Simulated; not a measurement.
Geometry relaxation, with input and output: CH$_{5}$Si

System: CH$_{5}$Si, multiplicity 2.
Method: PBE0/def2-SVP, UKS.

Figures and captions count atoms from 1; the log counts them from 0 in places.

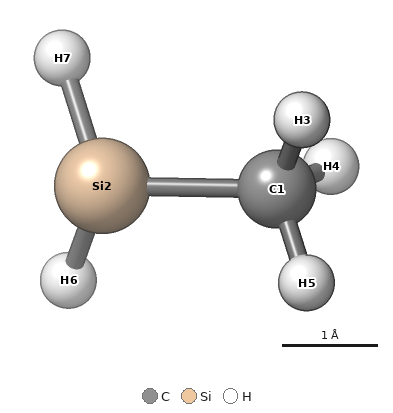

The input geometry (ball-and-stick view, seen at a tilt; atoms are numbered from 1 in the order of the input).

## Input file
```yaml
crystal:
  periodic: [false, false, false]
  atoms:
    - symbol: C
      position_ang: [-0.181500, 0.239740, -0.940300]
    - symbol: Si
      position_ang: [0.162420, -0.214550, 0.841500]
    - symbol: H
      position_ang: [-1.240470, 0.112510, -1.175580]
    - symbol: H
      position_ang: [0.395470, -0.391420, -1.619800]
    - symbol: H
      position_ang: [0.086600, 1.280720, -1.133860]
    - symbol: H
      position_ang: [1.605560, -0.040010, 1.159870]
    - symbol: H
      position_ang: [-0.203110, -1.633210, 1.102780]
basis:
  gaussian:
    orbitals: def2-SVP
magnetization:
  spin_polarized: true
  initial_magnetization: 1
hamiltonian:
  xc: {name: PBE0}
relax: {}
```

Run as:
```bash
dft run run.yaml --threads 1 --pin off --max-ram 3480MiB --events-out events.jsonl --progress --plain --runs-dir runs
```

## What the program printed
```
The last accepted step is kept in runs//last_step.txt (removed where the run ends without a failure and the disk answers)
Functional definition: PBE0
  name "PBE0"
  parameter a = 0.25
  parameter kappa = 0.804
  parameter beta = 0.06672455060314922
  exchange = (1 - a)*pbe_x(kappa = kappa, mu = beta*pi^2/3) + a*exact_x
  correlation = pbe_c(beta = beta)
609 factors; integrals over basis functions are off by at most 3.4e-4 eV
mean field evaluation 1: about -8982.8826 eV, gradient 2.8e1 eV
mean field evaluation 2: about -8981.3899 eV, gradient 3.1e1 eV
mean field evaluation 4: about -8986.7288 eV, gradient 2.6e-1 eV
mean field evaluation 8: about -8986.7321 eV, gradient 2.1e-2 eV
mean field evaluation 16: about -8986.7321 eV, gradient 2.8e-5 eV
mean field -8986.73211444 eV, -330.2563137800 hartree, gradient 2.8e-5 eV, S^2 0.751974; 0 other end points of the search recorded, 0 dependent functions left out
the calculation of the forces begins
reference -8986.73213824 eV, -330.2563146546 hartree; 13, 12 occupied and 44, 45 virtual orbitals, 609 factors
relax step   1: F+E_penalty+E_count = -8986.73211444 eV  Δ(F+E_penalty+E_count) = +0.000e0 eV  max|allowed force component| = 2.757e-1 eV/Å  Δτ_max = 0.0000 Å  (25 SCF iters, accepted)
these checks for a lower state are left out or cut short: starts, cluster_reference, orbital_swaps, neighbouring_geometries, increment
609 factors; integrals over basis functions are off by at most 3.5e-4 eV
mean field -8986.74366420 eV, -330.2567382256 hartree, gradient 1.7e-5 eV, S^2 0.752138; 0 other end points of the search recorded, 0 dependent functions left out
the calculation of the forces begins
reference -8986.74368818 eV, -330.2567391069 hartree; 13, 12 occupied and 44, 45 virtual orbitals, 609 factors
relax step   2: F+E_penalty+E_count = -8986.74366420 eV  Δ(F+E_penalty+E_count) = -1.155e-2 eV  max|allowed force component| = 1.224e-1 eV/Å  Δτ_max = 0.0346 Å  (25 SCF iters, accepted)
these checks for a lower state are left out or cut short: starts, cluster_reference, orbital_swaps, neighbouring_geometries, increment
609 factors; integrals over basis functions are off by at most 3.6e-4 eV
mean field -8986.74479774 eV, -330.2567798826 hartree, gradient 6.5e-6 eV, S^2 0.752098; 0 other end points of the search recorded, 0 dependent functions left out
the calculation of the forces begins
reference -8986.74482171 eV, -330.2567807634 hartree; 13, 12 occupied and 44, 45 virtual orbitals, 609 factors
relax step   3: F+E_penalty+E_count = -8986.74479774 eV  Δ(F+E_penalty+E_count) = -1.134e-3 eV  max|allowed force component| = 3.217e-2 eV/Å  Δτ_max = 0.0085 Å  (24 SCF iters, accepted)
these checks for a lower state are left out or cut short: starts, cluster_reference, orbital_swaps, neighbouring_geometries, increment
609 factors; integrals over basis functions are off by at most 3.6e-4 eV
mean field -8986.74483766 eV, -330.2567813494 hartree, gradient 3.7e-5 eV, S^2 0.752095; 0 other end points of the search recorded, 0 dependent functions left out
the calculation of the forces begins
reference -8986.74486162 eV, -330.2567822302 hartree; 13, 12 occupied and 44, 45 virtual orbitals, 609 factors
relax step   4: F+E_penalty+E_count = -8986.74483766 eV  Δ(F+E_penalty+E_count) = -3.991e-5 eV  max|allowed force component| = 8.156e-3 eV/Å  Δτ_max = 0.0019 Å  (19 SCF iters, accepted)
609 factors; integrals over basis functions are off by at most 3.6e-4 eV
mean field evaluation 32: about -8986.7422 eV, gradient 2.4e-2 eV
```

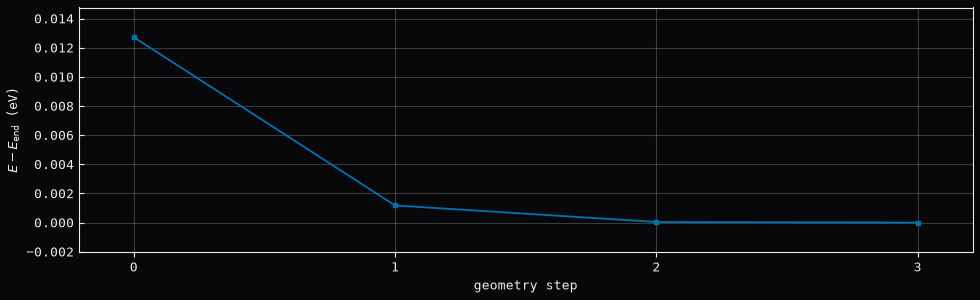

Progress of the relaxation, step by step (the first geometry is step 0 here and step 1 in the log).

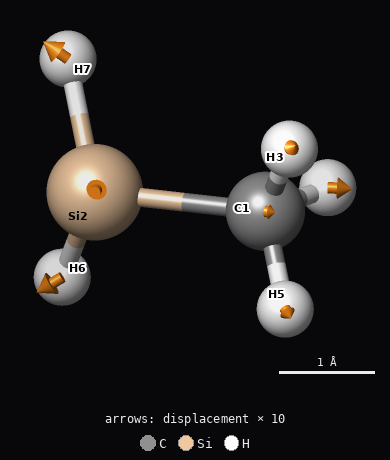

The starting structure with the displacements as orange arrows, magnified 10 times (ball-and-stick view, seen at a tilt). The two geometries are laid on each other by the best rigid fit. The largest moves after the best rigid fit, 0.032 Å, are those of H6 and H7. By element the largest moves are H 0.032 Å, Si 0.024 Å, C 0.011 Å. Among the contacts that change: C1–Si2 1.871 → 1.884 Å, Si2–H6 1.488 → 1.498 Å, C1–H3 1.092 → 1.100 Å. Over 3 geometry steps the energy falls by 0.013 eV. The largest force component goes from 0.28 to 0.0082 eV/Å. (Atoms are counted from 1 in the order of the input.)

```
mean field -8986.74483766 eV, -330.2567813494 hartree, gradient 3.7e-5 eV, S^2 0.752095; 1 other end points of the search recorded, 0 dependent functions left out
the calculation of the forces begins
reference -8986.74486162 eV, -330.2567822302 hartree; 13, 12 occupied and 44, 45 virtual orbitals, 609 factors
Total energy: -8986.74486162 eV, -330.2567822302 hartree
Atom 0 at    -0.184042     0.243008    -0.950562 Å, force     0.000492    -0.000270    -0.008156 eV/Å
Atom 1 at     0.177840    -0.231827     0.835972 Å, force     0.000903    -0.001091     0.002946 eV/Å
Atom 2 at    -1.252324     0.115598    -1.181616 Å, force     0.000535     0.000112     0.001424 eV/Å
Atom 3 at     0.394039    -0.388773    -1.645680 Å, force    -0.001204     0.001319     0.002049 eV/Å
Atom 4 at     0.085121     1.293093    -1.139554 Å, force    -0.000261    -0.000554     0.001404 eV/Å
Atom 5 at     1.620260    -0.030030     1.186972 Å, force    -0.000255     0.000204     0.000161 eV/Å
Atom 6 at    -0.215925    -1.647290     1.129077 Å, force    -0.000211     0.000279     0.000172 eV/Å
Dipole moment:    -0.036216     0.047197    -0.169894 e Å
```

## Trajectory as extended XYZ (Å, eV, eV/Å), 4 frames, from step=1 to step=4
```
7
Properties=species:S:1:pos:R:3:forces:R:3 step=1 energy=-8986.73211
C    -0.1815    0.2397   -0.9403   -0.1095   0.1206   0.1180
Si    0.1624   -0.2145    0.8415    0.0464  -0.0535   0.0231
H    -1.2405    0.1125   -1.1756   -0.2757  -0.0280  -0.0810
H     0.3955   -0.3914   -1.6198    0.2025  -0.2230  -0.1985
H     0.0866    1.2807   -1.1339    0.0653   0.2720  -0.0702
H     1.6056   -0.0400    1.1599    0.1800   0.0832   0.1088
H    -0.2031   -1.6332    1.1028   -0.1090  -0.1714   0.0997
7
Properties=species:S:1:pos:R:3:forces:R:3 step=2 energy=-8986.74366
C    -0.1852    0.2443   -0.9493    0.0131  -0.0145  -0.0074
Si    0.1826   -0.2370    0.8295   -0.0441   0.0457   0.1224
H    -1.2509    0.1169   -1.1827   -0.0641  -0.0161   0.0011
H     0.3933   -0.3882   -1.6387    0.0413  -0.0437  -0.0895
H     0.0838    1.2919   -1.1407    0.0240   0.0614   0.0038
H     1.6214   -0.0262    1.1873    0.0097  -0.0209  -0.0153
H    -0.2198   -1.6479    1.1293    0.0200  -0.0118  -0.0150
7
Properties=species:S:1:pos:R:3:forces:R:3 step=3 energy=-8986.74480
C    -0.1842    0.2432   -0.9498    0.0016  -0.0009  -0.0267
Si    0.1781   -0.2321    0.8348   -0.0023   0.0014   0.0322
H    -1.2521    0.1157   -1.1816   -0.0067  -0.0018   0.0011
H     0.3943   -0.3891   -1.6439    0.0003  -0.0001  -0.0069
H     0.0850    1.2929   -1.1395    0.0026   0.0063   0.0014
H     1.6201   -0.0296    1.1862    0.0033  -0.0015  -0.0005
H    -0.2163   -1.6471    1.1283    0.0010  -0.0035  -0.0005
7
Properties=species:S:1:pos:R:3:forces:R:3 step=4 energy=-8986.74484
C    -0.1840    0.2430   -0.9506    0.0005  -0.0003  -0.0082
Si    0.1778   -0.2318    0.8360    0.0009  -0.0011   0.0029
H    -1.2523    0.1156   -1.1816    0.0005   0.0001   0.0014
H     0.3940   -0.3888   -1.6457   -0.0012   0.0013   0.0020
H     0.0851    1.2931   -1.1396   -0.0003  -0.0006   0.0014
H     1.6203   -0.0300    1.1870   -0.0003   0.0002   0.0002
H    -0.2159   -1.6473    1.1291   -0.0002   0.0003   0.0002
```

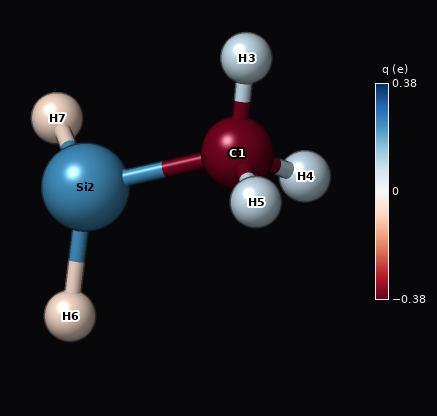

Mulliken charges, as the colour of each atom (ball-and-stick view, seen at a tilt; atoms are numbered from 1 in the order of the input). By element: C −0.36, Si +0.23 and H −0.06 to +0.09 e.

## Summary

```tsv
quantity	value
outcome	converged
total energy	−330.256782 hartree
basis functions	57
largest force	0.008 eV/Å
⟨S²⟩	0.752
SCF solution under orbital rotations	stable
dipole moment	0.86 D
hardware	1 thread of AMD EPYC (Zen 5), 32 GiB of memory available, shared host
wall time	3.6 s
peak memory	0.14 GiB
```
